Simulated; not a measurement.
**BaCuSi in the AlB2 type: electron–phonon coupling and resistivity**

The plan: relax BaCuSi in the AlB2 type, check its phonons, and, if the lattice is stable, compute its Eliashberg function and ρ(T).

Calculated with an electronic-structure code; DFT LDA, scalar-relativistic, plane waves, PAW; PAW set soft_1.

The structure was built from a prototype and need not be the compound's stable phase.

**1. The structure**

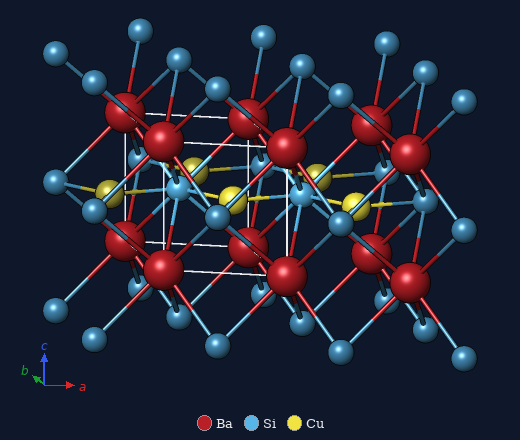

Start, viewed slightly off an axis; barium red, silicon blue, copper yellow. 2×1×1 cells are drawn. Some periodic images of atoms are drawn too.

**2. Rough relaxation**

Large forces or a large pressure at the start call for a first relaxation with loose thresholds.

Contents of input.yaml:

```yaml
crystal:
  lattice:
    - [4.71003, 0.0, 0.0]
    - [-2.35501, 4.079, 0.0]
    - [0.0, 0.0, 4.94553]
  atoms:
    - { symbol: Ba, position: [0.0, 0.0, 0.0] }
    - { symbol: Si, position: [0.33333333, 0.66666667, 0.5] }
    - { symbol: Cu, position: [0.66666667, 0.33333333, 0.5] }
kpoints:
  mp_grid: { grid: [6, 6, 4] }
hamiltonian:
  xc: lda
  pseudopotentials: { kind: paw, paw: { folder: soft_1 }, xc_functional: pbe }
scf:
  occupations: { method: gaussian, width: 0.1 }
output:
  forces: true
  stress: true
  eigenvalues: true
relax:
  adjacent_minimum: "off"
  f_tol: 0.05
  max_steps: 80
  cell: { stress_tol: 0.5 }
```

On the command line:

```console
$ dft run input.yaml --threads 4 --pin off --max-ram 12288MiB --backend cpu --events-out ev --progress --plain --runs-dir out
```

Numbers of over 12 decimals in the logs are rounded to 6 here.

The program printed:

```text
The last accepted step is kept in <dir> (removed where the run ends without a failure and the disk answers)
Engine: dft, aarch64-unknown-linux-gnu
Pseudopotentials: kind: paw
Pseudopotential: Ba, paw, valence charge 10, recommended cutoff 420 eV (normal), soft_1/Ba.paw
Pseudopotential: Si, paw, valence charge 4, recommended cutoff 420 eV (normal), soft_1/Si.paw
Pseudopotential: Cu, paw, valence charge 19, recommended cutoff 420 eV (normal), soft_1/Cu.paw
Functional definition: SPW92
  exchange = slater_x
  correlation = pw_c
Crystal: 3 atoms, lattice volume = 95.015 Å³
Basis set: ecut = 420 eV, 1871 PW (Γ)
Bands: 21, of which v1, the nominal top of the filled ones, is band 17 counted from 1 (16 counted from 0)
Symmetry: 12 space group operations
Space group: P-6m2 (ITA 187), of the structure as read, at distance tolerance 4.6e-5 Å
k-points: 21 of 144 (time reversal used)
Non-local potential: Ba, projectors of the file, l = 0: 3, l = 1: 2, l = 2: 2, l = 3: 2
Non-local potential: Si, projectors of the file, l = 0: 2, l = 1: 2, l = 2: 1
Non-local potential: Cu, projectors of the file, l = 0: 3, l = 1: 2, l = 2: 3, l = 3: 1
PAW form: soft (Blöchl's): semilocal exchange-correlation on the pseudo side does not see the compensation charge
PAW frozen core: Ba, regenerated for the run's functional, and the local potential with it (the file was generated under x = pbe(κ = 0.804, μ = 0.219515), c = pbe(β = 0.066725))
PAW frozen core: Si, regenerated for the run's functional, and the local potential with it (the file was generated under x = pbe(κ = 0.804, μ = 0.219515), c = pbe(β = 0.066725))
PAW frozen core: Cu, regenerated for the run's functional, and the local potential with it (the file was generated under x = pbe(κ = 0.804, μ = 0.219515), c = pbe(β = 0.066725))
PAW one-centre angular grid: Ba, 194 points (default); XC on 64 Gauss nodes
PAW one-centre angular grid: Si, 110 points (default); XC on 64 Gauss nodes
PAW one-centre angular grid: Cu, 590 points (default); XC on 64 Gauss nodes
Initial density: superposition of atomic densities (chi_scale 0.1, normalization cell, long waves kept (reshape's long-wave potential 0.00 eV rms))
Initial wavefunctions: pseudopotential atomic-orbital guess
Functional: x = slater, c = lda
SCF iter   1: F=—  HF=-12961.558826 eV  |F-HF|=—  |Δ(HF+E_count)|=         —  Δρ=7.98e-1  dr2=5.48e2  ethr=3.10e-3  ⟨swp⟩=9.2  Hψ=2832  notcnv=0
preconditioner: auto → Kerker (q_TF=auto, 2.287 Å⁻¹)  [metal: Δε(μ)=0.059 eV  Ē_g=7.550 eV  σ=0.100 eV  W_gap=0.31  n_scr=20 (ndim 8)  ℏωp=18.3 eV  f_vac=0.000  D(μ)=5.63/eV (n_scr^D=58)]
SCF iter   2: F=—  HF=-12945.305218 eV  |F-HF|=—  |Δ(HF+E_count)|=    1.63e1  Δρ=1.61e-1  dr2=2.31e1  ethr=3.10e-3  ⟨swp⟩=4.0  Hψ=1324  notcnv=0
SCF iter   3: F=—  HF=-12944.328632 eV  |F-HF|=—  |Δ(HF+E_count)|=   9.77e-1  Δρ=8.26e-2  dr2=6.66e0  ethr=3.10e-3  ⟨swp⟩=2.1  Hψ=846  notcnv=0  defer=3
SCF iter   4: F=—  HF=-12943.982284 eV  |F-HF|=—  |Δ(HF+E_count)|=   3.46e-1  Δρ=3.76e-2  dr2=1.50e0  ethr=3.10e-3  ⟨swp⟩=2.0  Hψ=699  notcnv=0  defer=4
SCF iter   5: F=—  HF=-12943.874096 eV  |F-HF|=—  |Δ(HF+E_count)|=   1.08e-1  Δρ=2.23e-2  dr2=5.38e-1  ethr=3.10e-3  ⟨swp⟩=1.0  Hψ=544  notcnv=0  defer=4
SCF iter   6: F=—  HF=-12943.826854 eV  |F-HF|=—  |Δ(HF+E_count)|=   4.72e-2  Δρ=1.38e-2  dr2=2.01e-1  ethr=1.63e-3  ⟨swp⟩=1.0  Hψ=500  notcnv=0  defer=4
SCF iter   7: F=—  HF=-12943.799540 eV  |F-HF|=—  |Δ(HF+E_count)|=   2.73e-2  Δρ=3.28e-3  dr2=1.32e-2  ethr=6.08e-4  ⟨swp⟩=2.3  Hψ=605  notcnv=0  defer=6
SCF iter   8: F=—  HF=-12943.797997 eV  |F-HF|=—  |Δ(HF+E_count)|=   1.54e-3  Δρ=4.39e-4  dr2=3.56e-4  ethr=3.99e-5  ⟨swp⟩=2.1  Hψ=667  notcnv=0  defer=5
SCF iter   9: F=—  HF=-12943.798279 eV  |F-HF|=—  |Δ(HF+E_count)|=   2.82e-4  Δρ=1.23e-3  dr2=1.63e-3  ethr=1.08e-6  ⟨swp⟩=2.0  Hψ=616  notcnv=0  defer=5
SCF iter  10: F=—  HF=-12943.798011 eV  |F-HF|=—  |Δ(HF+E_count)|=   2.68e-4  Δρ=2.00e-4  dr2=3.97e-5  ethr=1.08e-6  ⟨swp⟩=2.0  Hψ=609  notcnv=0  defer=5
SCF iter  11: F=—  HF=-12943.798010 eV  |F-HF|=—  |Δ(HF+E_count)|=   1.11e-6  Δρ=2.82e-5  dr2=9.83e-7  ethr=1.20e-7  ⟨swp⟩=2.4  Hψ=550  notcnv=0  defer=5
SCF iter  12: F=—  HF=-12943.798010 eV  |F-HF|=—  |Δ(HF+E_count)|=   1.70e-8  Δρ=2.37e-5  dr2=4.27e-7  ethr=2.98e-9  ⟨swp⟩=2.0  Hψ=573  notcnv=0  defer=5
SCF iter  13: F=-12943.798010 eV  HF=-12943.798010 eV  |F-HF|=6.44e-10  |Δ(HF+E_count)|=   5.37e-8  Δρ=1.61e-6  dr2=3.42e-9  ethr=3.03e-10  ⟨swp⟩=6.1  Hψ=2287  notcnv=0
SCF 1 converged in 13 iterations: F = -12943.798010 eV  dr2 = 3.42e-9
  greatest PAW one-centre occupation: 1.000 electrons in one spin orbital (limit 2), on the Cu atom at site 2 (counted from 0), in its partial waves of l = 0
relax step   1: F+E_penalty+E_count = -12943.79800969 eV  Δ(F+E_penalty+E_count) = +0.000e0 eV  max|allowed force component| = 8.172e-17 eV/Å  Δτ_max = 0.0000 Å  P = -9.507 GPa  Ω = 95.015 Å³  (13 SCF iters, dr2 threshold 1.00e-7 eV, accepted)
Crystal: 3 atoms, lattice volume = 83.179 Å³
Basis set: ecut = 420 eV, 1629 PW (Γ)
Initial density: handed on by an earlier stage of this run
Initial wavefunctions: those handed on with the density
SCF iter   1: F=—  HF=-12944.687935 eV  |F-HF|=—  |Δ(HF+E_count)|=         —  Δρ=5.49e-2  dr2=2.08e0  ethr=3.10e-3  ⟨swp⟩=7.1  Hψ=2191  notcnv=0
preconditioner: auto → Kerker (q_TF=auto, 2.339 Å⁻¹)  [metal: Δε(μ)=0.051 eV  Ē_g=7.782 eV  σ=0.100 eV  W_gap=0.28  n_scr=20 (ndim 8)  ℏωp=19.5 eV  f_vac=0.000  D(μ)=5.00/eV (n_scr^D=58)]
SCF iter   2: F=—  HF=-12944.506778 eV  |F-HF|=—  |Δ(HF+E_count)|=   1.81e-1  Δρ=1.43e-2  dr2=2.41e-1  ethr=3.10e-3  ⟨swp⟩=2.1  Hψ=782  notcnv=0  defer=6
SCF iter   3: F=—  HF=-12944.469755 eV  |F-HF|=—  |Δ(HF+E_count)|=   3.70e-2  Δρ=7.70e-3  dr2=7.46e-2  ethr=7.31e-4  ⟨swp⟩=1.5  Hψ=450  notcnv=0  defer=9
SCF iter   4: F=—  HF=-12944.460883 eV  |F-HF|=—  |Δ(HF+E_count)|=   8.87e-3  Δρ=1.83e-3  dr2=7.40e-3  ethr=2.26e-4  ⟨swp⟩=1.8  Hψ=500  notcnv=0  defer=9
SCF iter   5: F=—  HF=-12944.460162 eV  |F-HF|=—  |Δ(HF+E_count)|=   7.21e-4  Δρ=7.59e-4  dr2=4.43e-4  ethr=2.24e-5  ⟨swp⟩=2.0  Hψ=745  notcnv=0  defer=8
SCF iter   6: F=—  HF=-12944.460169 eV  |F-HF|=—  |Δ(HF+E_count)|=   7.13e-6  Δρ=1.60e-4  dr2=2.95e-5  ethr=1.34e-6  ⟨swp⟩=2.0  Hψ=555  notcnv=0  defer=8
SCF iter   7: F=—  HF=-12944.460168 eV  |F-HF|=—  |Δ(HF+E_count)|=   1.14e-6  Δρ=3.11e-5  dr2=1.29e-6  ethr=8.93e-8  ⟨swp⟩=2.0  Hψ=701  notcnv=0  defer=8
SCF iter   8: F=-12944.460167 eV  HF=-12944.460167 eV  |F-HF|=9.65e-8  |Δ(HF+E_count)|=   4.79e-7  Δρ=1.01e-5  dr2=1.50e-7  ethr=9.09e-10  ⟨swp⟩=7.7  Hψ=2245  notcnv=0
SCF 2 converged in 8 iterations: F = -12944.460167 eV  dr2 = 1.50e-7
relax step   2: F+E_penalty+E_count = -12944.46016718 eV  Δ(F+E_penalty+E_count) = -6.622e-1 eV  max|allowed force component| = 9.560e-17 eV/Å  Δτ_max = 0.0000 Å  P = -7.364 GPa  Ω = 83.179 Å³  energy of the carried Pulay correction = +1.417e-3 eV  (8 SCF iters, dr2 threshold 3.00e-7 eV, accepted)
Crystal: 3 atoms, lattice volume = 73.520 Å³
Basis set: ecut = 420 eV, 1461 PW (Γ)
SCF iter   1: F=—  HF=-12945.055198 eV  |F-HF|=—  |Δ(HF+E_count)|=         —  Δρ=5.50e-2  dr2=1.80e0  ethr=3.10e-3  ⟨swp⟩=7.3  Hψ=2238  notcnv=0
preconditioner: auto → Kerker (q_TF=auto, 2.387 Å⁻¹)  [metal: Δε(μ)=0.028 eV  Ē_g=8.150 eV  σ=0.100 eV  W_gap=0.16  n_scr=20 (ndim 8)  ℏωp=20.8 eV  f_vac=0.000  D(μ)=4.41/eV (n_scr^D=52)]
SCF iter   2: F=—  HF=-12944.880444 eV  |F-HF|=—  |Δ(HF+E_count)|=   1.75e-1  Δρ=1.21e-2  dr2=1.65e-1  ethr=3.10e-3  ⟨swp⟩=2.0  Hψ=795  notcnv=0  defer=8
SCF iter   3: F=—  HF=-12944.849338 eV  |F-HF|=—  |Δ(HF+E_count)|=   3.11e-2  Δρ=7.34e-3  dr2=5.80e-2  ethr=4.99e-4  ⟨swp⟩=1.7  Hψ=458  notcnv=0  defer=8
SCF iter   4: F=—  HF=-12944.842926 eV  |F-HF|=—  |Δ(HF+E_count)|=   6.41e-3  Δρ=1.78e-3  dr2=4.71e-3  ethr=1.76e-4  ⟨swp⟩=2.0  Hψ=531  notcnv=0  defer=8
SCF iter   5: F=—  HF=-12944.843247 eV  |F-HF|=—  |Δ(HF+E_count)|=   3.21e-4  Δρ=6.78e-4  dr2=2.49e-4  ethr=1.43e-5  ⟨swp⟩=2.0  Hψ=744  notcnv=0  defer=8
SCF iter   6: F=—  HF=-12944.843239 eV  |F-HF|=—  |Δ(HF+E_count)|=   8.16e-6  Δρ=1.47e-4  dr2=1.89e-5  ethr=7.53e-7  ⟨swp⟩=2.0  Hψ=565  notcnv=0  defer=8
SCF iter   7: F=—  HF=-12944.843237 eV  |F-HF|=—  |Δ(HF+E_count)|=   2.11e-6  Δρ=3.25e-5  dr2=1.32e-6  ethr=5.74e-8  ⟨swp⟩=2.0  Hψ=772  notcnv=0  defer=8
SCF iter   8: F=—  HF=-12944.843237 eV  |F-HF|=—  |Δ(HF+E_count)|=   3.96e-7  Δρ=1.00e-5  dr2=1.06e-7  ethr=9.09e-10  ⟨swp⟩=7.2  Hψ=2241  notcnv=0
SCF iter   9: F=-12944.843237 eV  HF=-12944.843237 eV  |F-HF|=1.40e-9  |Δ(HF+E_count)|=   4.16e-8  Δρ=2.01e-6  dr2=5.14e-9  ethr=3.22e-10  ⟨swp⟩=3.9  Hψ=1392  notcnv=0
SCF 3 converged in 9 iterations: F = -12944.843237 eV  dr2 = 5.14e-9
relax step   3: F+E_penalty+E_count = -12944.84323657 eV  Δ(F+E_penalty+E_count) = -3.831e-1 eV  max|allowed force component| = 4.626e-17 eV/Å  Δτ_max = 0.0000 Å  P = -3.147 GPa  Ω = 73.520 Å³  energy of the carried Pulay correction = +2.725e-3 eV  (9 SCF iters, dr2 threshold 3.00e-7 eV, accepted)
[...]
relax step   4: F+E_penalty+E_count = -12944.91205094 eV  Δ(F+E_penalty+E_count) = -6.881e-2 eV  max|allowed force component| = 1.542e-16 eV/Å  Δτ_max = 0.0000 Å  P = +2.452 GPa  Ω = 67.479 Å³  energy of the carried Pulay correction = +3.636e-3 eV  (8 SCF iters, dr2 threshold 3.00e-7 eV, accepted)
[...]
relax step   5: F+E_penalty+E_count = -12944.93017552 eV  Δ(F+E_penalty+E_count) = -1.812e-2 eV  max|allowed force component| = 3.793e-16 eV/Å  Δτ_max = 0.0000 Å  P = -0.103 GPa  Ω = 70.006 Å³  energy of the carried Pulay correction = +3.252e-3 eV  (8 SCF iters, dr2 threshold 3.00e-7 eV, accepted)
Initial wavefunctions: pseudopotential atomic-orbital guess (no wavefunctions were taken with the density)
iter 1 solved again at ethr=1.49e-6 eV; its pass at ethr=3.10e-3 eV (dr2=4.93e-4 eV) is discarded
SCF iter   1: F=—  HF=-12944.927782 eV  |F-HF|=—  |Δ(HF+E_count)|=         —  Δρ=2.00e-4  dr2=3.23e-6  ethr=1.49e-6  ⟨swp⟩=2.7  Hψ=3408  notcnv=0
preconditioner: auto → Kerker (q_TF=auto, 2.407 Å⁻¹)  [metal: Δε(μ)=0.032 eV  Ē_g=8.633 eV  σ=0.100 eV  W_gap=0.18  n_scr=20 (ndim 8)  ℏωp=21.3 eV  f_vac=0.000  D(μ)=3.43/eV (n_scr^D=22)]
SCF iter   2: F=—  HF=-12944.927788 eV  |F-HF|=—  |Δ(HF+E_count)|=   5.47e-6  Δρ=9.57e-5  dr2=1.81e-6  ethr=9.80e-9  ⟨swp⟩=2.0  Hψ=725  notcnv=0
SCF iter   3: F=—  HF=-12944.927789 eV  |F-HF|=—  |Δ(HF+E_count)|=   6.88e-7  Δρ=3.43e-5  dr2=1.88e-7  ethr=5.49e-9  ⟨swp⟩=2.0  Hψ=532  notcnv=0
SCF iter   4: F=—  HF=-12944.927789 eV  |F-HF|=—  |Δ(HF+E_count)|=   1.42e-8  Δρ=5.67e-6  dr2=1.07e-8  ethr=5.71e-10  ⟨swp⟩=2.0  Hψ=759  notcnv=0
SCF iter   5: F=—  HF=-12944.927789 eV  |F-HF|=—  |Δ(HF+E_count)|=   1.30e-8  Δρ=1.38e-6  dr2=1.04e-9  ethr=3.25e-11  ⟨swp⟩=2.0  Hψ=758  notcnv=0
SCF iter   6: F=-12944.927789 eV  HF=-12944.927789 eV  |F-HF|=4.37e-11  |Δ(HF+E_count)|=   2.46e-9  Δρ=2.60e-7  dr2=8.51e-11  ethr=3.16e-12  ⟨swp⟩=4.3  Hψ=1467  notcnv=0
SCF 6 converged in 6 iterations: F = -12944.927789 eV  dr2 = 8.51e-11
relax step   6: F+E_penalty+E_count = -12944.92778858 eV  Δ(F+E_penalty+E_count) = +2.387e-3 eV  max|allowed force component| = 3.577e-16 eV/Å  Δτ_max = 0.0000 Å  P = -0.111 GPa  Ω = 70.006 Å³  stress off target by 3.24e-1 GPa  SCF on the basis re-selected at this cell (its energy is not comparable with the rows above)  (6 SCF iters)
basis re-selected at this cell: Δ(F+E_penalty+E_count) = +2.387e-3 eV, ΔP = -0.009 GPa vs the last step (what re-selecting the basis moved, of the pressure what is left beyond the Pulay correction that the steps carried, after the strain that the cell walked since its last selection, with what the two solves' SCF thresholds leave and, on support functions, any second-order correction that the steps lacked; it is no measure of the basis error at this ecutwfc). The dense FFT grid was sized anew with the basis: this SCF ran on 30×30×36 points, the steps before it on 32×32×36, so part of this shift can come from that change (see relax.cell in the input reference). [rest of the remark cut]
SCF converged after 6 iterations
Free energy (F): -12944.927789 eV
Harris-Foulkes:  -12944.927789 eV  (|F-HF|=4.37e-11)
Internal energy: -12944.910622 eV  (E = F + TS)
E sigma→0 (E₀):  -12944.919205 eV
Entropy (-TS):   -0.017167 eV (-5.722 meV/atom)
Fermi energy:    9.504045 eV
--- Per-component energies (eV) ---
  E_band       = -510.909566
  E_kinetic    = 465.763807
  E_local      = -6733.357607  (includes V_loc(G=0)·N_el)
  E_nonlocal   = 1012.086339
  E_hartree    = 2900.747832
  E_xc         = -322.149838
  E_vxc        = -266.827175  (∫ρ·V_xc dr)
  E_paw        = -7258.293614  (= ΣΔE_a)
  E_vpaw       = -790.071644  (= ΣTr[D̂ρ^β])
  E_aug_tail   = 0.000982  (compensation charges beyond the density's cutoff)
  E_ewald      = -3010.525034
  E_core_change = 0.816512  (= ΣΔE_core)
  E_smearing   = -0.017167  (= −TS)
  E_closure    = -0.000000  (closes the sum)
  Σ components = -12944.927789   (vs F -12944.927789, Δ=0.00e0)
--- Forces (eV/Å), atoms counted from 1 ---
  atom   1  Ba    -0.00000000     0.00000000     0.00000000
  atom   2  Si     0.00000000    -0.00000000     0.00000000
  atom   3  Cu     0.00000000     0.00000000     0.00000000
  max |Σ_I F_I| component: 3.70e-17 eV/Å
--- Stress (GPa, compression-positive) ---
       -0.323847      -0.000000       0.000000
       -0.000000      -0.323847       0.000000
        0.000000       0.000000       0.314426
  P = ⅓ Tr σ = -0.1111 GPa (-1.111 kbar)
--- Band table (eV; the first three rows and the last of 21) ---
  k-point 0: bands = [... 13 lower, 6.6003, 9.4872, 10.1049, 10.5351, 10.5351, 12.5345, 14.3649, 14.3649]
  k-point 1: bands = [... 13 lower, 6.5948, 7.9496, 10.8532, 10.8532, 11.3865, 12.9273, 13.0139, 13.0139]
  k-point 2: bands = [... 13 lower, 6.7125, 6.7544, 11.4184, 11.4184, 12.4491, 12.5072, 12.5072, 12.7090]
  k-point 20: bands = [... 13 lower, 6.6603, 6.8968, 8.3208, 9.5195, 10.7946, 14.4816, 14.9948, 15.0643]
--- Relaxed structure (5 steps of the walk, 5 accepted, 1 SCFs on fresh bases) ---
  F+E_penalty+E_count = -12944.92778858 eV   max|allowed force component| = 3.577e-16 eV/Å   (the final SCF, on the basis selected at the relaxed cell)
  cell:  # Å, volume = 70.0056 Å³
    - [4.095305, -2.509991386057393e-6, 0.0]
    - [-2.047650, 3.546639, 0.0]
    - [0.0, 0.0, 4.819808]
  atoms:
    - { symbol: Ba, position: [0, 0, 0.0] }
    - { symbol: Si, position: [0.333333, 0.666667, 0.5] }
    - { symbol: Cu, position: [0.666667, 0.333333, 0.5] }
```

The job ended after 8.5 s (4 threads of Arm Neoverse V2, shared host; peak memory 0.44 GiB).

The steps of the relaxation:

```
step  energy less that of the first step (eV)  largest force component (eV/Å)  pressure (GPa)  volume (Å³)
   1                                   0.0000                          0.0000           -9.51        95.01
   2                                  -0.6622                          0.0000           -7.36        83.18
   3                                  -1.0452                          0.0000           -3.15        73.52
   4                                  -1.1140                          0.0000            2.45        67.48
   5                                  -1.1322                          0.0000           -0.10        70.01
  6*                                  -1.1298                          0.0000           -0.11        70.01
```

Relaxation steps marked * repeat the geometry before them on a plane-wave basis chosen anew for their cell, so energy and pressure can jump there.

The run keeps the 12 symmetry operations that it works with, so distortions that break them were not tested.

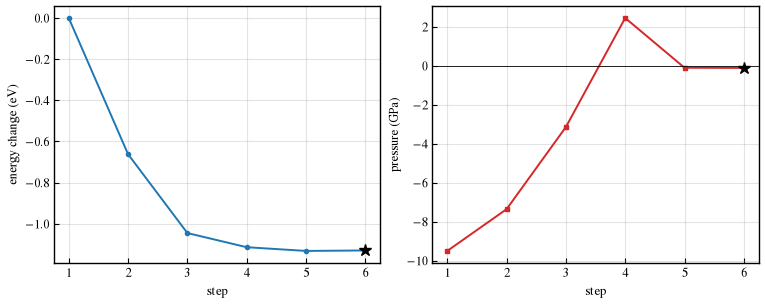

Energy and pressure along the relaxation. Stars mark steps on a basis chosen anew.

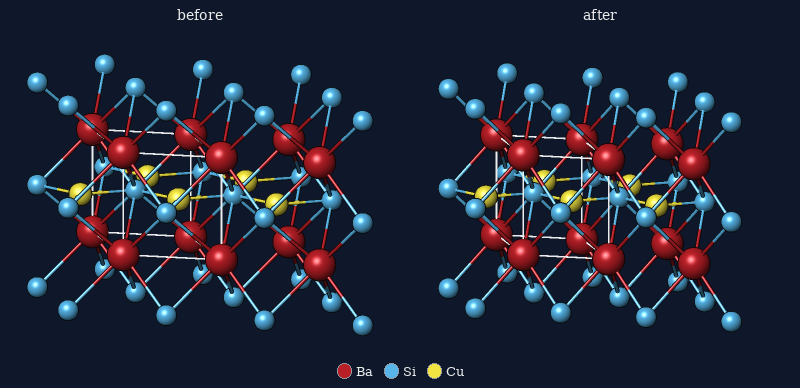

The structure before and after the relaxation, drawn at the same scale.

```
     cell as run  before  after   change
           a (Å)   4.710  4.095  -13.1 %
           b (Å)   4.710  4.095  -13.1 %
           c (Å)   4.946  4.820   -2.5 %
volume (Å³/atom)   31.67  23.34  -26.3 %
```

The relaxed structure:

```
Ba Si Cu
1.0
     4.09530    0.00000    0.00000
    -2.04765    3.54664    0.00000
     0.00000    0.00000    4.81981
Ba Si Cu
1 1 1
Direct
  0.00000 0.00000 0.00000
  0.33333 0.66667 0.50000
  0.66667 0.33333 0.50000
```

This step gave:

```yaml
pressure: -0.1111 GPa
volume_per_atom: 23.34 Å³/atom
metallic_on_mesh: yes
gap_on_the_k_mesh: 0 eV
```

The largest force is now zero by symmetry and the largest stress component 0.32 GPa.

**3. Relaxing cell and atoms**

Lattice constant and positions set the bands and the force constants, so the cell is relaxed first.

input.yaml, the sections that differ from step 2:

```yaml
crystal:
  lattice:
    - [4.0953047733, -2.51e-06, 0.0]
    - [-2.0476502129, 3.5466392249, 0.0]
    - [0.0, 0.0, 4.8198084053]
  atoms:
    - { symbol: Ba, position: [0.0, 0.0, 0.0] }
    - { symbol: Si, position: [0.3333333333, 0.6666666667, 0.5] }
    - { symbol: Cu, position: [0.6666666667, 0.3333333333, 0.5] }
kpoints:
  mp_grid: { grid: [9, 9, 6] }
relax:
  adjacent_minimum: "off"
  f_tol: 0.005
  max_steps: 80
  cell: { stress_tol: 0.05 }
# hamiltonian, scf, output: as in step 2
```

The program printed:

```text
[the first part of the log is left out]
  E_paw        = -7258.049030  (= ΣΔE_a)
  E_vpaw       = -789.602279  (= ΣTr[D̂ρ^β])
  E_aug_tail   = 0.000836  (compensation charges beyond the density's cutoff)
  E_ewald      = -3005.724223
  E_core_change = 0.816512  (= ΣΔE_core)
  E_smearing   = -0.011277  (= −TS)
  E_closure    = 0.000000  (closes the sum)
  Σ components = -12944.970827   (vs F -12944.970827, Δ=0.00e0)
[...]
--- Stress (GPa, compression-positive) ---
       -0.002128      -0.000000       0.000000
       -0.000000      -0.002128       0.000000
        0.000000       0.000000       0.002111
  P = ⅓ Tr σ = -0.0007 GPa (-0.007 kbar)
--- Band table (eV; the first three rows and the last of 48) ---
[...]
--- Relaxed structure (4 steps of the walk, 4 accepted, 1 SCFs on fresh bases) ---
[...]
cell:  # Å, volume = 69.9080 Å³
    - [4.060899, -2.4889275617727794e-6, 0.0]
    - [-2.030447, 3.516843, 0.0]
    - [0.0, 0.0, 4.894993]
  atoms:
    - { symbol: Ba, position: [0, 0, 0.0] }
    - { symbol: Si, position: [0.333333, 0.666667, 0.5] }
    - { symbol: Cu, position: [0.666667, 0.333333, 0.5] }
```

Elapsed: 11 s, on 4 threads; peak memory 0.45 GiB; 41 s of CPU time.

The steps of the relaxation:

```
step  energy less that of the first step (eV)  largest force component (eV/Å)  pressure (GPa)  volume (Å³)
   1                                   0.0000                          0.0000           -0.22        70.01
   2                                  -0.0059                          0.0000           -0.47        70.42
   3                                  -0.0071                          0.0000            0.05        69.86
   4                                  -0.0071                          0.0000            0.00        69.91
   5                                  -0.0071                          0.0000            0.00        69.91
```

The log counts 1 steps on a newly chosen plane-wave basis, not all of them marked here; energy and pressure can jump at such steps.

```
conventional cell, symmetrised  before  after  change
                         a (Å)   4.095  4.061  -0.8 %
                         b (Å)   4.095  4.061  -0.8 %
                         c (Å)   4.820  4.895  +1.6 %
              volume (Å³/atom)   23.34  23.30  -0.1 %
```

The relaxed structure:

```cif
data_structure
_symmetry_space_group_name_H-M 'P 1'
_symmetry_Int_Tables_number 1
_cell_length_a 4.0609
_cell_length_b 4.0609
_cell_length_c 4.8950
_cell_angle_alpha 90.000
_cell_angle_beta 90.000
_cell_angle_gamma 120.000
_cell_volume 69.91
loop_
_atom_site_label
_atom_site_type_symbol
_atom_site_fract_x
_atom_site_fract_y
_atom_site_fract_z
_atom_site_occupancy
Ba1 Ba 0.00000 0.00000 0.00000 1
Si2 Si 0.33333 0.66667 0.50000 1
Cu3 Cu 0.66667 0.33333 0.50000 1
```

This step gave:

```
pressure        : -7.15e-4 GPa
volume per atom : 23.30 Å³/atom
```

The largest force is now zero by symmetry and the largest stress component 0.0021 GPa.

(Continued in part 2 of 3.)

[Logs are printed without paths, hosts, clocks, repeated set-up lines and the standing remarks that a program may print on its own settings, such as how far it seeks lower states.]

[Hosts, paths, dates, database ids (printed as entryN), source tags and the programs' standing remarks are cut or masked in the printed files.]
